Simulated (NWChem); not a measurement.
**Single-point calculation of C2H3F3 (part 1 of 2)**

System: C2H3F3, multiplicity 3.
Method: SVWN5/cc-pVDZ, UKS (NWChem 7.3.0).

The run did not end well. The geometry is that of the parent species in another charge or spin state. The geometry comes from this level: PBE0-D4/def2-TZVP.

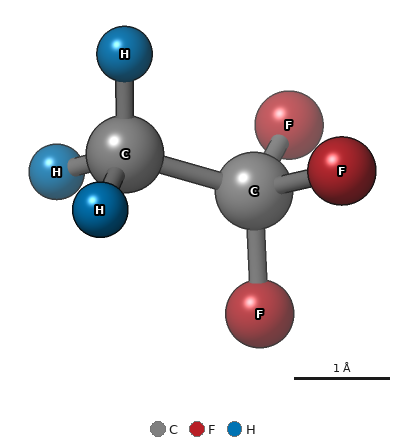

Fig. 1: The structure (ball-and-stick view, seen at a tilt). Bond lengths as drawn: C–C 1.50 Å, C–F 1.34 Å and C–H 1.09 Å.

**Input file**
```
start m1
memory 2200 mb

geometry noautosym nocenter noautoz
load m1.xyz
end

basis spherical bse
C library cc-pVDZ
F library cc-pVDZ
H library cc-pVDZ
end

dft
xc slater vwn_5
mult 3
grid xfine
convergence energy 1e-08
iterations 100
mulliken
end

task dft energy
```

**File m1.xyz**
```
8

C     -0.615400    -0.141500     0.471500
C      0.557600     0.109900    -0.423700
F      1.692800    -0.382000     0.093900
F      0.395200    -0.458200    -1.627700
F      0.754200     1.420300    -0.629900
H     -0.441600     0.335800     1.434900
H     -0.738000    -1.214600     0.611200
H     -1.512600     0.273100     0.014000
```

Run on 1 thread of Intel Xeon @ 2.50GHz (Skylake/Cascade Lake), 16 GiB of memory available, shared host.

Command:
```bash
nwchem m1.nw > m1.out
```

**What the program printed**
```
Northwest Computational Chemistry Package (NWChem) 7.3.0
             --------------------------------------------------------

           Job information
           ---------------

    nwchem branch   = 7.3.0
    use scalapack   = T
    input           = m1.nw
    prefix          = m1.
    data base       = ./m1.db
    status          = startup
    nproc           =        1

           Memory information
           ------------------

    heap     =     72089596 doubles =      550.0 Mbytes
    stack    =     72089601 doubles =      550.0 Mbytes
    global   =    144179200 doubles =     1100.0 Mbytes (distinct from heap & stack)
    total    =    288358397 doubles =     2200.0 Mbytes
    verify   = yes
    hardfail = no

           Directory information
           ---------------------

  0 permanent = .
  0 scratch   = .

                                NWChem Input Module
                                -------------------

 Scaling coordinates for geometry "geometry" by  1.889725989
 (inverse scale =  0.529177249)

                             Geometry "geometry" -> ""
                             -------------------------

 Output coordinates in angstroms (scale by  1.889725989 to convert to a.u.)

  No.       Tag          Charge          X              Y              Z
 ---- ---------------- ---------- -------------- -------------- --------------
    1 C                    6.0000    -0.61540000    -0.14150000     0.47150000
    2 C                    6.0000     0.55760000     0.10990000    -0.42370000
    3 F                    9.0000     1.69280000    -0.38200000     0.09390000
    4 F                    9.0000     0.39520000    -0.45820000    -1.62770000
    5 F                    9.0000     0.75420000     1.42030000    -0.62990000
    6 H                    1.0000    -0.44160000     0.33580000     1.43490000
    7 H                    1.0000    -0.73800000    -1.21460000     0.61120000
    8 H                    1.0000    -1.51260000     0.27310000     0.01400000

      Atomic Mass
      -----------

      C                 12.000000
      F                 18.998400
      H                  1.007825

 Effective nuclear repulsion energy (a.u.)     202.1164076277

            Nuclear Dipole moment (a.u.)
            ----------------------------
        X                 Y               Z
 ---------------- ---------------- ----------------
    42.5959355634     8.3631713351   -32.3642031708

            XYZ format geometry
            -------------------
     8
 geometry
 C                    -0.61540000    -0.14150000     0.47150000
 C                     0.55760000     0.10990000    -0.42370000
 F                     1.69280000    -0.38200000     0.09390000
 F                     0.39520000    -0.45820000    -1.62770000
 F                     0.75420000     1.42030000    -0.62990000
 H                    -0.44160000     0.33580000     1.43490000
 H                    -0.73800000    -1.21460000     0.61120000
 H                    -1.51260000     0.27310000     0.01400000

 ==============================================================================
                                internuclear distances
 ------------------------------------------------------------------------------
       center one      |      center two      | atomic units |  angstroms
 ------------------------------------------------------------------------------
    2 C                |   1 C                |     2.82861  |     1.49683
    3 F                |   2 C                |     2.53432  |     1.34110
    4 F                |   2 C                |     2.53444  |     1.34117
    5 F                |   2 C                |     2.53415  |     1.34101
    6 H                |   1 C                |     2.05812  |     1.08911
    7 H                |   1 C                |     2.05806  |     1.08908
    8 H                |   1 C                |     2.05813  |     1.08911
 ------------------------------------------------------------------------------
                         number of included internuclear distances:          7
 ==============================================================================

 ==============================================================================
                                 internuclear angles
 ------------------------------------------------------------------------------
        center 1       |       center 2       |       center 3       |  degrees
 ------------------------------------------------------------------------------
    2 C                |   1 C                |   6 H                |   109.29
    2 C                |   1 C                |   7 H                |   109.29
    2 C                |   1 C                |   8 H                |   109.29
    6 H                |   1 C                |   7 H                |   109.65
    6 H                |   1 C                |   8 H                |   109.65
    7 H                |   1 C                |   8 H                |   109.65
    1 C                |   2 C                |   3 F                |   111.77
    1 C                |   2 C                |   4 F                |   111.77
    1 C                |   2 C                |   5 F                |   111.78
    3 F                |   2 C                |   4 F                |   107.07
    3 F                |   2 C                |   5 F                |   107.08
    4 F                |   2 C                |   5 F                |   107.08
 ------------------------------------------------------------------------------
                            number of included internuclear angles:         12
 ==============================================================================

                      Basis "ao basis" -> "" (spherical)
                      -----
  [basis functions not shown]

 Summary of "ao basis" -> "" (spherical)
 ------------------------------------------------------------------------------
       Tag                 Description            Shells   Functions and Types
 ---------------- ------------------------------  ------  ---------------------
 C                          cc-pVDZ                  6       14   3s2p1d
 F                          cc-pVDZ                  6       14   3s2p1d
 H                          cc-pVDZ                  3        5   2s1p

                                 NWChem DFT Module
                                 -----------------

 Summary of "ao basis" -> "ao basis" (spherical)
 ------------------------------------------------------------------------------
       Tag                 Description            Shells   Functions and Types
 ---------------- ------------------------------  ------  ---------------------
 C                          cc-pVDZ                  6       14   3s2p1d
 F                          cc-pVDZ                  6       14   3s2p1d
 H                          cc-pVDZ                  3        5   2s1p

  Caching 1-el integrals
  itol2e modified to match energy
  convergence criterion.
  tol_rho modified to match energy
  convergence criterion.

            General Information
            -------------------
          SCF calculation type: DFT
          Wavefunction type:  spin polarized.
          No. of atoms     :     8
          No. of electrons :    42
           Alpha electrons :    22
            Beta electrons :    20
          Charge           :     0
          Spin multiplicity:     3
          Use of symmetry is: off; symmetry adaption is: off
          Maximum number of iterations: 100
          AO basis - number of functions:    85
                     number of shells:    39
          Convergence on energy requested:  1.00D-08
          Convergence on density requested:  1.00D-05
          Convergence on gradient requested:  5.00D-04

              XC Information
              --------------
                        Slater Exchange Functional  1.000 local
                      VWN V Correlation Functional  1.000 local

             Grid Information
             ----------------
          Grid used for XC integration:  xfine
          Radial quadrature: Mura-Knowles
          Angular quadrature: Lebedev.
          Tag              B.-S. Rad. Rad. Pts. Rad. Cut. Ang. Pts.
          ---              ---------- --------- --------- ---------
          C                   0.70      100           8.0      1454
          F                   0.50      100          10.0      1454
          H                   0.35      100           8.0      1202
          Grid pruning is: on
          Number of quadrature shells:   800
          Spatial weights used:  Erf1

          Convergence Information
          -----------------------
          Convergence aids based upon iterative change in
          total energy or number of iterations.
          Levelshifting, if invoked, occurs when the
          HOMO/LUMO gap drops below (HL_TOL):  1.00D-02
          DIIS, if invoked, will attempt to extrapolate
          using up to (NFOCK): 10 stored Fock matrices.

                    Damping( 0%)  Levelshifting(0.5)       DIIS
                  --------------- ------------------- ---------------
          dE  on:    start            ASAP                start
          dE off:    2 iters        100 iters           100 iters

      Screening Tolerance Information
      -------------------------------
          Density screening/tol_rho:  1.00D-11
          AO Gaussian exp screening on grid/accAOfunc:  18
          CD Gaussian exp screening on grid/accCDfunc:  20
          XC Gaussian exp screening on grid/accXCfunc:  20
          Schwarz screening/accCoul:  1.00D-09

      Superposition of Atomic Density Guess
      -------------------------------------

 Sum of atomic energies:        -374.98172778

      Non-variational initial energy
      ------------------------------

 Total energy =    -376.822917
 1-e energy   =    -922.315763
 2-e energy   =     343.376438
 HOMO         =      -0.441670
 LUMO         =       0.133903

   Time after variat. SCF:      1.1

     ---------------------------------------------
      Total Density - Mulliken Population Analysis
     ---------------------------------------------

    Atom       Charge   Shell Charges
 -----------   ------   -------------------------------------------------------
    1 C    6     5.75   2.00  0.78  0.18  1.87  0.89  0.03
    2 C    6     4.57   2.00  0.62  0.23  1.12  0.37  0.23
    3 F    9     9.30   2.00  0.91  0.99  3.37  2.02  0.00
    4 F    9     9.30   2.00  0.91  0.99  3.37  2.02  0.00
    5 F    9     9.30   2.00  0.91  0.99  3.37  2.02  0.00
    6 H    1     1.26   0.66  0.57  0.03
    7 H    1     1.26   0.66  0.57  0.03
    8 H    1     1.26   0.66  0.57  0.03

     --------------------------------------------
      Spin Density - Mulliken Population Analysis
     --------------------------------------------

    Atom       Charge   Shell Charges
 -----------   ------   -------------------------------------------------------
    1 C    6     0.21  -0.00  0.06 -0.25  0.30  0.09  0.00
    2 C    6     0.20   0.00  0.03  0.03  0.13 -0.00  0.01
    3 F    9     0.11  -0.00  0.00 -0.00  0.08  0.03  0.00
    4 F    9     0.11  -0.00  0.00 -0.00  0.08  0.03  0.00
    5 F    9     0.11  -0.00  0.00 -0.00  0.08  0.03  0.00
    6 H    1     0.42   0.02  0.40  0.00
    7 H    1     0.42   0.02  0.40  0.00
    8 H    1     0.42   0.02  0.40  0.00
   Time prior to 1st pass:      1.1
```

The NWChem run behind this (8 atoms in its input) was stopped at its time limit after 6.4 min of wall time on one thread of Intel Xeon Platinum 8259CL (Skylake/Cascade Lake). The machine was shared with other jobs.
